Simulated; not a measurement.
Single-point calculation of MgTe

MgTe (Fm-3m, 2 atoms in the cell), computed with DFT PBE, scalar-relativistic, plane waves, PAW, no spin polarisation.

It belongs to a series of runs on one base structure; here: volume × 1.024 of the coarse rest volume.

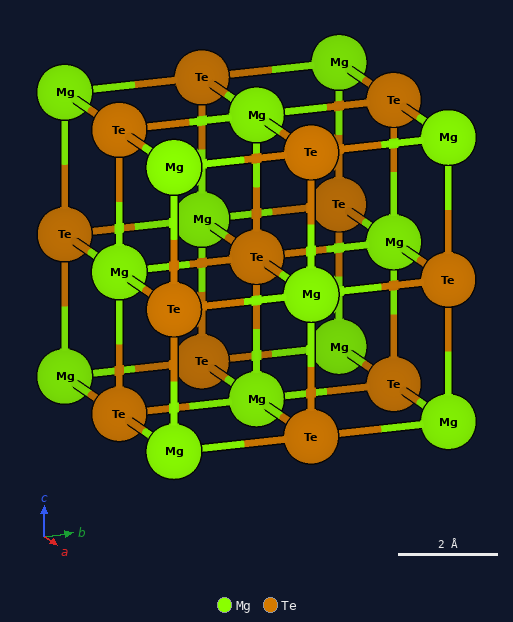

*The structure (ball-and-stick view of the cell 4 times as large as that of the calculation, set on its symmetry axes, seen slightly off an axis). An atom can appear more than once, as a periodic image.*

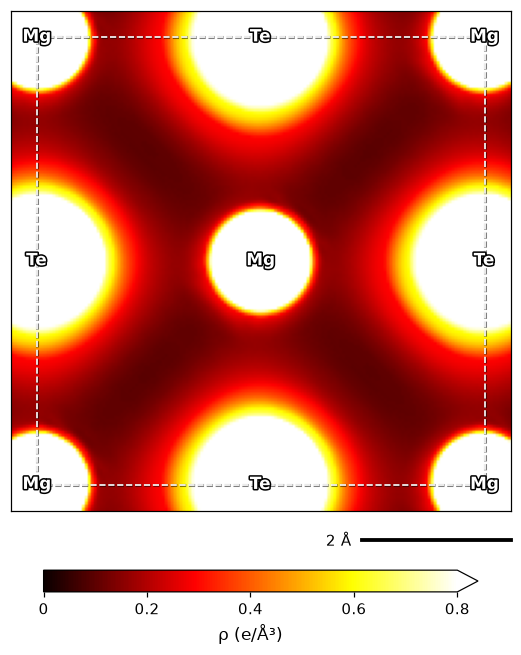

*Valence pseudo-density on the (001) plane of the conventional cell.*

Atoms in the plane: Mg and Te. Mg–Te (3.01 Å): ρ is about 0.21 e/Å³ halfway, with its minimum of 0.12 e/Å³ about 1.1 Å from Mg. Away from the nuclei the density in this plane falls to 0.06 e/Å³ at its lowest. Core electrons are frozen (PAW), so the fields are smoothed inside the atomic spheres.

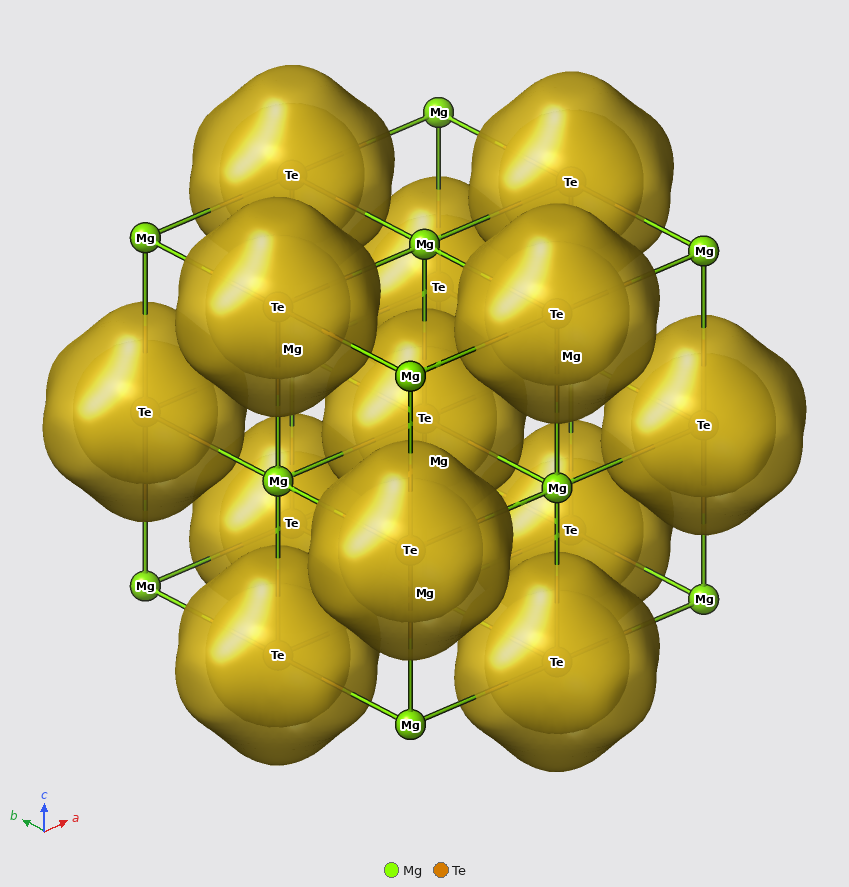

*Isosurface of the ELF at 0.6 (yellow), seen at an oblique angle. Core shells and regions of very low density are left out. Sticks mark near contacts. The outline is the cell set on symmetry axes.*

Values along the shortest contacts: Mg–Te (3.01 Å): the ELF is about 0.80 at the midpoint.

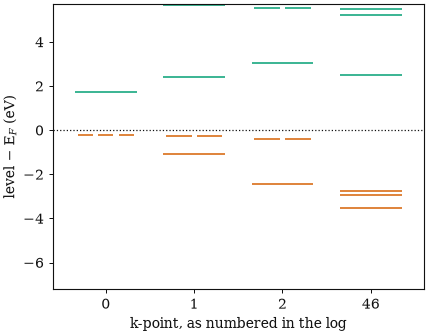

*Kohn–Sham levels near the Fermi level (dotted) at the few k-points that the log prints; levels within 0.02 eV of each other stand side by side.*

Among these points the highest filled and lowest empty levels are 1.95 eV apart; the gap on the full mesh, 0.43 eV, has an edge at a point that isn't printed.

The input and output of the run follow.

The input
```yaml
crystal:
  lattice:
    - [0.0, 3.0127, 3.0127]
    - [3.0127, 0.0, 3.0127]
    - [3.0127, 3.0127, 0.0]
  atoms:
    - { symbol: Mg, position: [0.0, 0.0, 0.0] }
    - { symbol: Te, position: [0.5, 0.5, 0.5] }
basis:
  ecutwfc: 420
kpoints:
  mp_grid: { grid: [10, 10, 10] }
hamiltonian:
  xc: pbe
scf:
  occupations: { method: gaussian, width: 0.02 }
output:
  forces: true
  stress: true
  eigenvalues: true
  write_density: true
  write_potential: true
  elf: true
  volumetric_format: npy
```

Launch command:
```bash
dft run input.yaml --threads 1 --pin off --max-ram 1228MiB --backend cpu --events-out ev --progress --plain --runs-dir out
```

The program's output
```
Engine: dft, aarch64-unknown-linux-gnu
Pseudopotentials: kind: paw
Pseudopotential: Mg, paw, valence charge 10, recommended cutoff 420 eV (normal), Mg.paw
Pseudopotential: Te, paw, valence charge 16, recommended cutoff 420 eV (normal), Te.paw
Functional definition: PBE
  parameter kappa = 0.804
  parameter beta = 0.06672455060314922
  exchange = pbe_x(kappa = kappa, mu = beta*pi^2/3)
  correlation = pbe_c(beta = beta)
Crystal: 2 atoms, lattice volume = 54.689 Å³
Basis set: ecut = 420 eV, 1067 PW (Γ), exchange–correlation on 60×60×60 points (8 copies of the dense FFT grid, shifted against one another)
Bands: 17, of which v1, the nominal top of the filled ones, is band 13 counted from 1 (12 counted from 0)
Symmetry: 48 space group operations
Space group: Fm-3m (ITA 225), of the structure as read, at distance tolerance 3.8e-5 Å
k-points: 47 of 1000
Non-local potential: Mg, projectors of the file, l = 0: 3, l = 1: 2, l = 2: 1
Non-local potential: Te, projectors of the file, l = 0: 2, l = 1: 2, l = 2: 2, l = 3: 2
PAW form: soft (Blöchl's): semilocal exchange-correlation on the pseudo side does not see the compensation charge
PAW one-centre angular grid: Mg, 110 points (default); XC on 64 Gauss nodes
PAW one-centre angular grid: Te, 590 points (default); XC on 64 Gauss nodes
Initial density: superposition of atomic densities (neutral atoms: chi_scale 0, normalization atom), corrected by the library's trained network
Initial wavefunctions: pseudopotential atomic-orbital guess
Functional: x = pbe(κ = 0.804, μ = 0.2195149727645171), c = pbe(β = 0.06672455060314922)
SCF iter   1: F=—  HF=-8905.392463 eV  |F-HF|=—  |Δ(HF+E_count)|=         —  Δρ=1.50e-3  dr2=2.07e-3  ethr=1.77e-3  ⟨swp⟩=6.0  Hψ=4256  notcnv=0
preconditioner: auto → none  [insulator: Δε(μ)=0.399 eV  Ē_g=9.318 eV  σ=0.020 eV  W_gap=1.00  n_scr=14 (ndim 8)  ℏωp=14.2 eV  f_vac=0.000  D(μ)=0.00/eV (n_scr^D=0)  ε∞_Penn≈3.3]
SCF iter   2: F=—  HF=-8905.390765 eV  |F-HF|=—  |Δ(HF+E_count)|=   1.70e-3  Δρ=6.25e-4  dr2=3.10e-4  ethr=7.97e-6  ⟨swp⟩=2.6  Hψ=2068  notcnv=0
SCF iter   3: F=—  HF=-8905.390831 eV  |F-HF|=—  |Δ(HF+E_count)|=   6.63e-5  Δρ=2.50e-4  dr2=4.73e-5  ethr=1.19e-6  ⟨swp⟩=3.0  Hψ=1460  notcnv=0
SCF iter   4: F=—  HF=-8905.390820 eV  |F-HF|=—  |Δ(HF+E_count)|=   1.14e-5  Δρ=9.58e-5  dr2=3.71e-6  ethr=1.82e-7  ⟨swp⟩=2.0  Hψ=1222  notcnv=0
iter 5 did not close the SCF: its close was put off for the readings that it lacked (scf_convergence_deferred on its scf_iter line)
SCF iter   5: F=-8905.390825 eV  HF=-8905.390825 eV  |F-HF|=5.47e-8  |Δ(HF+E_count)|=   5.14e-6  Δρ=1.09e-5  dr2=4.78e-8  ethr=1.43e-8  ⟨swp⟩=2.0  Hψ=987  notcnv=0
SCF iter   6: F=-8905.390825 eV  HF=-8905.390825 eV  |F-HF|=1.36e-10  |Δ(HF+E_count)|=   6.86e-8  Δρ=1.25e-6  dr2=7.89e-10  ethr=1.84e-10  ⟨swp⟩=6.6  Hψ=5106  notcnv=0
SCF 1 converged in 6 iterations: F = -8905.390825 eV  dr2 = 7.89e-10
  greatest PAW one-centre occupation: 1.000 electrons in one spin orbital (limit 2), on the Mg atom at site 0 (counted from 0), in its partial waves of l = 0
SCF converged after 6 iterations
Free energy (F): -8905.390825 eV
Harris-Foulkes:  -8905.390825 eV  (|F-HF|=1.36e-10)
Internal energy: -8905.390825 eV  (E = F + TS)
E sigma→0 (E₀):  -8905.390825 eV
Fermi energy:    7.396704 eV
--- Per-component energies (eV) ---
  E_band       = -612.688224
  E_kinetic    = 256.387837
  E_local      = -2839.398702  (includes V_loc(G=0)·N_el)
  E_nonlocal   = -214.479964
  E_hartree    = 1368.568543
  E_xc         = -153.351143
  E_vxc        = -141.714644  (∫ρ·V_xc dr)
  E_paw        = -4956.085671  (= ΣΔE_a)
  E_vpaw       = -410.620928  (= ΣTr[D̂ρ^β])
  E_aug_tail   = -0.000175  (compensation charges beyond the density's cutoff)
  E_ewald      = -2367.031549
  E_smearing   = -0.000000  (= −TS)
  E_closure    = 0.000000  (closes the sum)
  Σ components = -8905.390825   (vs F -8905.390825, Δ=0.00e0)
--- Forces (eV/Å), atoms counted from 1 ---
  atom   1  Mg    -0.00000000     0.00000000     0.00000000
  atom   2  Te     0.00000000     0.00000000     0.00000000
  max |Σ_I F_I| component: 3.27e-29 eV/Å
--- Stress (GPa, compression-positive) ---
       -1.103044       0.000000       0.000000
        0.000000      -1.103044       0.000000
        0.000000       0.000000      -1.103044
  P = ⅓ Tr σ = -1.1030 GPa (-11.030 kbar)
--- Band table (eV; the first three rows and the last of 47) ---
  k-point 0: bands = ["-68.9715", "-35.7244", "-35.7244", "-35.7244", "-28.4849", "-28.4849", "-28.4753", "-28.4753", "-28.4753", "-4.0267", "7.1784", "7.1784", "7.1784", "9.1294", "13.2388", "13.2388", "13.2388"]
  k-point 1: bands = ["-68.9715", "-35.7245", "-35.7244", "-35.7244", "-28.4849", "-28.4849", "-28.4752", "-28.4752", "-28.4752", "-3.9490", "6.3249", "7.1239", "7.1239", "9.8181", "13.0508", "13.3714", "13.3714"]
  k-point 2: bands = ["-68.9715", "-35.7247", "-35.7245", "-35.7245", "-28.4848", "-28.4848", "-28.4751", "-28.4748", "-28.4748", "-3.7295", "4.9762", "6.9928", "6.9928", "10.4587", "12.9143", "12.9143", "13.2257"]
  k-point 46: bands = ["-68.9715", "-35.7250", "-35.7248", "-35.7248", "-28.4853", "-28.4841", "-28.4749", "-28.4740", "-28.4729", "-2.6470", "3.8517", "4.4630", "4.6298", "9.9093", "12.6046", "12.8831", "14.6435"]
```

Key numbers

- outcome: converged
- space group (tolerance 0.01 Å): Fm-3m (225)
- electrons treated: 26
- free energy: −8905.3908 eV
- Fermi energy: 7.397 eV
- gap on the k-point mesh: 0.43 eV
- pressure: −1.10 GPa
- largest force (length of the vector): under 0.001 eV/Å
- hardware: 1 thread of Arm Neoverse N1, 54 GiB of memory available, shared host
- wall time: 5.2 s
- peak memory: 0.32 GiB
